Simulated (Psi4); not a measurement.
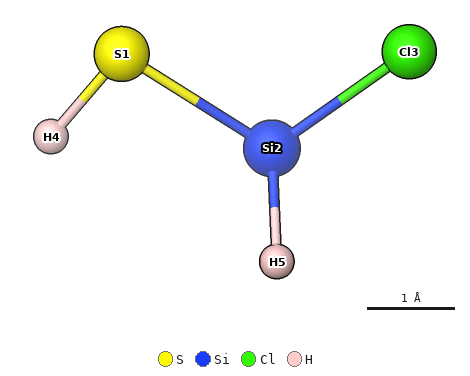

*The structure (ball-and-stick view, seen on its broad side; atoms are numbered from 1 in the order of the input).*

Bond lengths as drawn: Cl–Si 2.05 Å, H–S 1.35 Å, H–Si 1.49 Å and S–Si 2.13 Å.

**Single-point calculation, with input and output: SiH$_{2}$SCl**

The run: single-point calculation of SiH$_{2}$SCl, multiplicity 2, SMILES S[SiH]Cl. Method and program: SOS-MP2/6-31+G*, UHF (Psi4 1.11).

The geometry comes from this level: PBE0-D4/def2-TZVP.

The input (clh2ssi.dat)
```
memory 1.6 GB

molecule m {
  0 2
  S     -1.489500     0.144700    -0.110400
  Si     0.633500     0.085900    -0.296400
  Cl     1.324100     1.826800     0.545500
  H     -1.633000    -1.077000    -0.655900
  H      1.214800    -1.053900     0.475800
}

set {
  basis 6-31+G*
  reference uhf
  scf_type df
  mp2_type df
}

result, w = energy('sos-mp2', return_wfn=True)
```

Run on 1 thread of Intel Xeon (Granite Rapids), 64 GiB of memory available, shared host.

Run as:
```bash
psi4 -i clh2ssi.dat -o clh2ssi.out -n 1
```

What the program printed
```
Psi4 1.11 release

   => Loading Basis Set <=

    Name: 6-31+G*
    Role: ORBITAL
    Keyword: BASIS

         ---------------------------------------------------------
                                   SCF
                              UHF Reference
                        1 Threads,   1525 MiB Core
         ---------------------------------------------------------

  ==> Geometry <==

    Molecular point group: c1
    Full point group: C1

    Geometry (in Angstrom), charge = 0, multiplicity = 2:

       Center              X                  Y                   Z               Mass
    ------------   -----------------  -----------------  -----------------  -----------------
         S           -1.654373529565    -0.564684290090    -0.183356430274    31.972071174400
         SI           0.468626470435    -0.623484290090    -0.369356430274    27.976926534650
         CL           1.159226470435     1.117415709910     0.472543569726    34.968852682000
         H           -1.797873529565    -1.786384290090    -0.728856430274     1.007825032230
         H            1.049926470435    -1.763284290090     0.402843569726     1.007825032230

  Running in c1 symmetry.

  Rotational constants: A =      0.46648  B =      0.08656  C =      0.07391 [cm^-1]
  Rotational constants: A =  13984.64416  B =   2594.94101  C =   2215.69960 [MHz]
  Nuclear repulsion =  182.303621320240268

  Charge       = 0
  Multiplicity = 2
  Electrons    = 49
  Nalpha       = 25
  Nbeta        = 24

  ==> Algorithm <==

  SCF Algorithm Type is DF.
  DIIS enabled.
  MOM disabled.
  Fractional occupation disabled.
  Guess Type is SAD.
  Energy threshold   = 1.00e-08
  Density threshold  = 1.00e-08
  Integral threshold = 1.00e-12

  ==> Primary Basis <==

  Basis Set: 6-31+G*
    Blend: 6-31+G*
    Number of shells: 34
    Number of basis functions: 73
    Number of Cartesian functions: 73
    Spherical Harmonics?: false
    Max angular momentum: 2

   => Loading Basis Set <=

    Name: (6-31+G* AUX)
    Role: JKFIT
    Keyword: DF_BASIS_SCF

  ==> Integral Setup <==

  DFHelper Memory: AOs need 0.023 GiB; user supplied 1.118 GiB.
  SCF_SUBTYPE=INCORE selected. In-core MEM_DF algorithm will be used.
  Using in-core AOs.

  ==> MemDFJK: Density-Fitted J/K Matrices <==

    J tasked:                   Yes
    K tasked:                   Yes
    wK tasked:                   No
    Memory [MiB]:              1144
    Algorithm:                 Core
    Schwarz Cutoff:           1E-12
    Mask sparsity (%):       1.5012
    Fitting Condition:        1E-10

   => Auxiliary Basis Set <=

  Basis Set: (6-31+G* AUX)
    Blend: HEAVY-AUG-CC-PVDZ-JKFIT
    Number of shells: 138
    Number of basis functions: 500
    Number of Cartesian functions: 500
    Spherical Harmonics?: false
    Max angular momentum: 3

  Minimum eigenvalue in the overlap matrix is 1.9553403665E-03.
  Reciprocal condition number of the overlap matrix is 2.6307934138E-04.
    Using symmetric orthogonalization.

  ==> Pre-Iterations <==

  SCF Guess: Superposition of Atomic Densities via on-the-fly atomic UHF (no occupation information).

   -------------------------
    Irrep   Nso     Nmo
   -------------------------
     A         73      73
   -------------------------
    Total      73      73
   -------------------------

  ==> Iterations <==

                           Total Energy        Delta E     RMS |[F,P]|

   @DF-UHF iter SAD: -1146.72525054690573   -1.14673e+03   0.00000e+00
   @DF-UHF iter   1: -1147.06089613851418   -3.35646e-01   3.05197e-03 DIIS/ADIIS
   @DF-UHF iter   2: -1147.10258810159598   -4.16920e-02   1.11540e-03 DIIS/ADIIS
   @DF-UHF iter   3: -1147.10813612433071   -5.54802e-03   3.62294e-04 DIIS/ADIIS
   @DF-UHF iter   4: -1147.10934028994416   -1.20417e-03   9.72301e-05 DIIS
   @DF-UHF iter   5: -1147.10945619457561   -1.15905e-04   4.06650e-05 DIIS
   @DF-UHF iter   6: -1147.10947989454371   -2.37000e-05   1.70653e-05 DIIS
   @DF-UHF iter   7: -1147.10948494032164   -5.04578e-06   6.27394e-06 DIIS
   @DF-UHF iter   8: -1147.10948555426512   -6.13943e-07   2.58311e-06 DIIS
   @DF-UHF iter   9: -1147.10948566196612   -1.07701e-07   8.97199e-07 DIIS
   @DF-UHF iter  10: -1147.10948567477794   -1.28118e-08   3.36590e-07 DIIS
   @DF-UHF iter  11: -1147.10948567643095   -1.65301e-09   1.31293e-07 DIIS
   @DF-UHF iter  12: -1147.10948567669448   -2.63526e-10   5.15111e-08 DIIS
   @DF-UHF iter  13: -1147.10948567673631   -4.18368e-11   1.70707e-08 DIIS
   @DF-UHF iter  14: -1147.10948567674041   -4.09273e-12   6.69125e-09 DIIS
  Energy and wave function converged.

  ==> Post-Iterations <==

   @Spin Contamination Metric:   5.106271622E-03
   @S^2 Expected:                7.500000000E-01
   @S^2 Observed:                7.551062716E-01
   @S   Expected:                5.000000000E-01
   @S   Observed:                5.000000000E-01

    Orbital Energies [Eh]
    ---------------------

    Alpha Occupied:

       1A   -104.827376     2A    -91.960962     3A    -68.852081
       4A    -10.562946     5A     -8.974926     6A     -8.032379
       7A     -8.029633     8A     -8.028938     9A     -6.658013
      10A     -6.657017    11A     -6.654284    12A     -6.205912
      13A     -4.316127    14A     -4.309107    15A     -4.307393
      16A     -1.114848    17A     -0.998279    18A     -0.715678
      19A     -0.585065    20A     -0.543186    21A     -0.513164
      22A     -0.494335    23A     -0.460927    24A     -0.419521
      25A     -0.341097

    Alpha Virtual:

      26A      0.053654    27A      0.061161    28A      0.063455
      29A      0.086257    30A      0.111519    31A      0.121434
      32A      0.132357    33A      0.136289    34A      0.139034
      35A      0.155717    36A      0.164222    37A      0.178171
      38A      0.196542    39A      0.217543    40A      0.230471
      41A      0.256013    42A      0.449299    43A      0.462661
      44A      0.466593    45A      0.486071    46A      0.596751
      47A      0.645739    48A      0.663359    49A      0.708871
      50A      0.716110    51A      0.726966    52A      0.760784
      53A      0.814415    54A      0.840722    55A      0.849532
      56A      0.879832    57A      0.912573    58A      0.969494
      59A      0.996667    60A      1.010581    61A      1.082966
      62A      1.114144    63A      1.138727    64A      1.147891
      65A      1.222124    66A      1.255705    67A      1.308936
      68A      1.432307    69A      1.501512    70A      1.594342
      71A      3.210476    72A      4.293955    73A      4.737747

    Beta Occupied:

       1A   -104.826567     2A    -91.959755     3A    -68.846321
       4A    -10.562080     5A     -8.973602     6A     -8.030926
       7A     -8.028572     8A     -8.027427     9A     -6.656583
      10A     -6.654818    11A     -6.651516    12A     -6.196696
      13A     -4.305391    14A     -4.304210    15A     -4.295793
      16A     -1.107374    17A     -0.988250    18A     -0.678136
      19A     -0.576998    20A     -0.528216    21A     -0.494601
      22A     -0.480587    23A     -0.448202    24A     -0.398103

    Beta Virtual:

      25A      0.013011    26A      0.059876    27A      0.068036
      28A      0.068114    29A      0.097334    30A      0.113845
      31A      0.125574    32A      0.137167    33A      0.141121
      34A      0.146950    35A      0.165067    36A      0.169341
      37A      0.194116    38A      0.205418    39A      0.221281
      40A      0.243190    41A      0.263539    42A      0.459105
      43A      0.472158    44A      0.498922    45A      0.514963
      46A      0.605577    47A      0.658922    48A      0.684359
      49A      0.721845    50A      0.726794    51A      0.744411
      52A      0.774820    53A      0.840395    54A      0.851763
      55A      0.861588    56A      0.895017    57A      0.922212
      58A      0.979362    59A      1.001953    60A      1.016371
      61A      1.089130    62A      1.126730    63A      1.144824
      64A      1.152894    65A      1.231789    66A      1.262491
      67A      1.325246    68A      1.440797    69A      1.507351
      70A      1.600099    71A      3.224906    72A      4.296451
      73A      4.739441

    Final Occupation by Irrep:
              A
    DOCC [    24 ]
    SOCC [     1 ]
    NA   [    25 ]
    NB   [    24 ]

  @DF-UHF Final Energy: -1147.10948567674041

   => Energetics <=

    Nuclear Repulsion Energy =            182.3036213202402678
    One-Electron Energy =               -1950.2422965990922421
    Two-Electron Energy =                 620.8291896021116827
    Total Energy =                      -1147.1094856767401780

  UHF NO Occupations:
  HONO-2 :   23  A 1.9996292
  HONO-1 :   24  A 1.9982300
  HONO-0 :   25  A 1.0000000
  LUNO+0 :   26  A 0.0017700
  LUNO+1 :   27  A 0.0003708
  LUNO+2 :   28  A 0.0001698
  LUNO+3 :   29  A 0.0000968

Computation Completed

Properties will be evaluated at   0.000000,   0.000000,   0.000000 [a0]

Properties computed using the SCF density matrix

 Multipole Moments:

 ------------------------------------------------------------------------------------
     Multipole            Electronic (a.u.)      Nuclear  (a.u.)        Total (a.u.)
 ------------------------------------------------------------------------------------

 L = 1.  Multiply by 2.5417464519 to convert [e a0] to [Debye]
 Dipole X            :          1.8857978           -1.7958123            0.0899855
 Dipole Y            :          3.4359212           -4.3791194           -0.9431983
 Dipole Z            :          0.2513919           -0.7511002           -0.4997083
 Magnitude           :                                                    1.0711810

 ------------------------------------------------------------------------------------

	total time  =          1 seconds =       0.02 minutes
 MINTS: Wrapper to libmints.

   Calculation information:
      Number of threads:                 1
      Number of atoms:                   5
      Number of AO shells:              34
      Number of SO shells:              34
      Number of primitives:             95
      Number of atomic orbitals:        73
      Number of basis functions:        73

      Number of irreps:                  1
      Integral cutoff                 1.00e-12
      Number of functions per irrep: [  73 ]

 OEINTS: Overlap, kinetic, potential, dipole, and quadrupole integrals
         stored in file 35.

      Computing two-electron integrals...done
      Computed 3359212 non-zero two-electron integrals.
        Stored in file 33.

  Module OCC Options:
  ----------------------------------------------------------------------------
  ACTIVE                        => (empty)
  BASIS_RELATIVISTIC            => (empty)
  BENCH                         => (empty)
  CACHELEVEL                    => (empty)
  CCL_ENERGY                    => (empty)
  CC_MAXITER                    => (empty)
  CC_TYPE                       => (empty)
  CEPA_OS_SCALE                 => (empty)
  CEPA_SOS_SCALE                => (empty)
  CEPA_SS_SCALE                 => (empty)
  CEPA_TYPE                     => (empty)
  CI_TYPE                       => (empty)
  CUBEPROP_BASIS_FUNCTIONS      => (empty)
  CUBEPROP_FILEPATH             => (empty)
  CUBEPROP_ISOCONTOUR_THRESHOLD => (empty)
  CUBEPROP_ORBITALS             => (empty)
  CUBEPROP_TASKS                => (empty)
  CUBIC_BASIS_TOLERANCE         => (empty)
  CUBIC_BLOCK_MAX_POINTS        => (empty)
  CUBIC_GRID_OVERAGE            => (empty)
  CUBIC_GRID_SPACING            => (empty)
  CUTOFF                        => (empty)
  DDX                           => (empty)
  DEBUG                         => (empty)
  DERTYPE                       => (empty)
  DF_BASIS_CC                   => (empty)
  DIE_IF_NOT_CONVERGED          => (empty)
  DIIS_MAX_VECS                 => (empty)
  DIIS_MIN_VECS                 => (empty)
  DKH_ORDER                     => (empty)
  DOCC                          => (empty)
  DO_DIIS                       => (empty)
  DO_LEVEL_SHIFT                => (empty)
  DO_SCS                        => (empty)
  DO_SOS                        => (empty)
  E3_SCALE                      => (empty)
  EA_POLES                      => (empty)
  EKT_EA                        => (empty)
  EKT_IP                        => (empty)
  EP_EA_POLES                   => (empty)
  EP_IP_POLES                   => (empty)
  EP_MAXITER                    => (empty)
  EXTERNAL_POTENTIAL_SYMMETRY   => (empty)
  E_CONVERGENCE                 => 1e-06           !
  FREEZE_CORE                   => (empty)
  FREEZE_CORE_POLICY            => (empty)
  FROZEN_DOCC                   => (empty)
  FROZEN_UOCC                   => (empty)
  INTEGRAL_PACKAGE              => (empty)
  IP_POLES                      => (empty)
  LEVEL_SHIFT                   => (empty)
  LITERAL_CFOUR                 => (empty)
  LS_THC_BASIS_TOLERANCE        => (empty)
  LS_THC_DF                     => (empty)
  LS_THC_PRUNING_SCHEME         => (empty)
  LS_THC_RADIAL_POINTS          => (empty)
  LS_THC_SPHERICAL_POINTS       => (empty)
  LS_THC_S_EPSILON              => (empty)
  LS_THC_WEIGHTS_TOLERANCE      => (empty)
  MAT_NUM_COLUMN_PRINT          => (empty)
  MAX_MOGRAD_CONVERGENCE        => (empty)
  MAX_RADIAL_MOMENT             => (empty)
  MBIS_D_CONVERGENCE            => (empty)
  MBIS_MAXITER                  => (empty)
  MBIS_PRUNING_SCHEME           => (empty)
  MBIS_RADIAL_POINTS            => (empty)
  MBIS_SPHERICAL_POINTS         => (empty)
  MOGRAD_DAMPING                => (empty)
  MOLDEN_WITH_VIRTUAL           => (empty)
  MO_MAXITER                    => (empty)
  MO_READ                       => (empty)
  MO_STEP_MAX                   => (empty)
  MO_WRITE                      => (empty)
  MP2_OS_SCALE                  => (empty)
  MP2_SOS_SCALE                 => (empty)
  MP2_SOS_SCALE2                => (empty)
  MP2_SS_SCALE                  => (empty)
  MP2_TYPE                      => DF              !
  MP_TYPE                       => (empty)
  NAT_ORBS                      => (empty)
  NUM_FROZEN_DOCC               => (empty)
  NUM_FROZEN_UOCC               => (empty)
  NUM_GPUS                      => (empty)
  OCC_ORBS_PRINT                => (empty)
  OEPROP                        => (empty)
  OPT_METHOD                    => (empty)
  ORBITAL_OPTIMIZER_PACKAGE     => (empty)
  ORB_OPT                       => FALSE           !
  ORB_RESP_SOLVER               => (empty)
  ORTH_TYPE                     => (empty)
  OS_SCALE                      => (empty)
  PARENT_SYMMETRY               => (empty)
  PCG_BETA_TYPE                 => (empty)
  PCG_CONVERGENCE               => (empty)
  PCG_MAXITER                   => (empty)
  PCM                           => (empty)
  PE                            => (empty)
  PRINT                         => (empty)
  PRINT_NOONS                   => (empty)
  PROPERTIES                    => (empty)
  PROPERTIES_ORIGIN             => (empty)
  PUREAM                        => (empty)
  QC_MODULE                     => (empty)
  RAS1                          => (empty)
  RAS2                          => (empty)
  RAS3                          => (empty)
  RAS4                          => (empty)
  RELATIVISTIC                  => (empty)
  RELAXED                       => (empty)
  REMP_A                        => (empty)
  RESTRICTED_DOCC               => (empty)
  RESTRICTED_UOCC               => (empty)
  RMS_MOGRAD_CONVERGENCE        => (empty)
  R_CONVERGENCE                 => (empty)
  SCF_TYPE                      => DF              !
  SCREENING                     => (empty)
  SCS_TYPE                      => (empty)
  SOCC                          => (empty)
  SOS_TYPE                      => (empty)
  SPIN_SCALE_TYPE               => SOS             !
  SS_SCALE                      => (empty)
  SYMMETRIZE                    => (empty)
  TPDM_ABCD_TYPE                => (empty)
  WFN                           => (empty)
  WFN_TYPE                      => OMP2            !
  WRITER_FILE_LABEL             => (empty)
  ZORA_BASIS_TOLERANCE          => (empty)
  ZORA_NR_DEBUG                 => (empty)
  ZORA_PRUNING_SCHEME           => (empty)
  ZORA_RADIAL_POINTS            => (empty)
  ZORA_SPHERICAL_POINTS         => (empty)

 ==============================================================================
 ==============================================================================
 ==============================================================================

                             MP2

 ==============================================================================
 ==============================================================================
 ==============================================================================

	MO spaces per irreps...

	IRREP   FC   AOCC  BOCC  AVIR    BVIR  FV
	==========================================
	   A     0    25    24    48     49     0
	==========================================

	Computing MP2 energy using SCF MOs (Canonical MP2)...
	==============================================================================
	Nuclear Repulsion Energy (a.u.)    :   182.30362132024027
	SCF Energy (a.u.)                  : -1147.10948567674041
	REF Energy (a.u.)                  : -1147.10948567674041
	Alpha-Alpha Contribution (a.u.)    :    -0.04572071591828
	Alpha-Beta Contribution (a.u.)     :    -0.26066854349115
	Beta-Beta Contribution (a.u.)      :    -0.04234884079512
	Scaled_SS Correlation Energy (a.u.):    -0.02935651890447
	Scaled_OS Correlation Energy (a.u.):    -0.31280225218939
	SCS-MP2 Total Energy (a.u.)        : -1147.45164444783427
	SOS-MP2 Total Energy (a.u.)        : -1147.42228792892979
	SCSN-MP2 Total Energy (a.u.)       : -1147.26448809655608
	SCS-MP2-VDW Total Energy (a.u.)    : -1147.48717619076569
	SOS-PI-MP2 Total Energy (a.u.)     : -1147.47442163762798
	MP2 Correlation Energy (a.u.)      :    -0.34873810020455
	MP2 Total Energy (a.u.)            : -1147.45822377694503
	==============================================================================

	total time  =          1 seconds =       0.02 minutes

    Psi4 run time: 0:00:02.20
```

Summary

```csv
quantity,value
outcome,converged
total energy,−1147.422288 hartree
SCF energy,−1147.109486 hartree
MP2 energy,−1147.458224 hartree
correlation energy,−0.312802 hartree
basis functions,73
⟨S²⟩,0.755
wall time,3.3 s
peak memory,0.32 GiB
```
